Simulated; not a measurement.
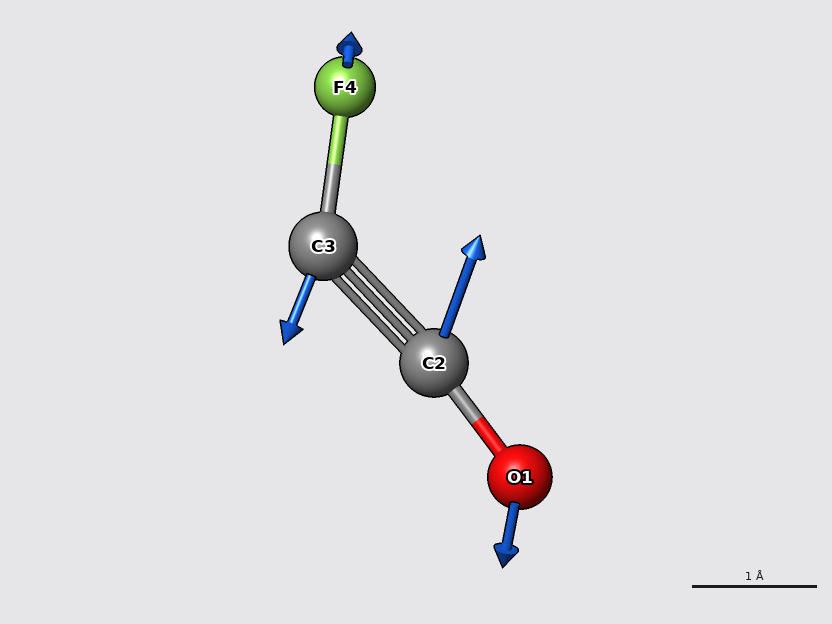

Arrows show the forces on the atoms, 0.7 Å of arrow for 1 eV/Å; forces under a tenth of the largest aren't drawn. State: neutral, doublet. Level of theory: B3LYP-D4/def2-TZVPP.

> On which atom is the force largest, and how large is it?

On C2: 1.36 eV/Å.

> Which bond do the forces act along most?

C3–F4, now 1.302 Å: the forces push its atoms apart, so a first step downhill lengthens it.

List the force components in the frame of the picture (x right, y up, z towards the viewer), in eV/Å.

```tsv
atom	Fx	Fy	Fz
O1	−0.14	−0.75	−0.34
C2	0.42	1.17	0.54
C3	−0.33	−0.81	0.11
F4	0.05	0.39	−0.31
```

Cost: the run behind this (4 atoms in its input) needed 3.6 s on 2 threads (processor not recorded). The program was a development build.
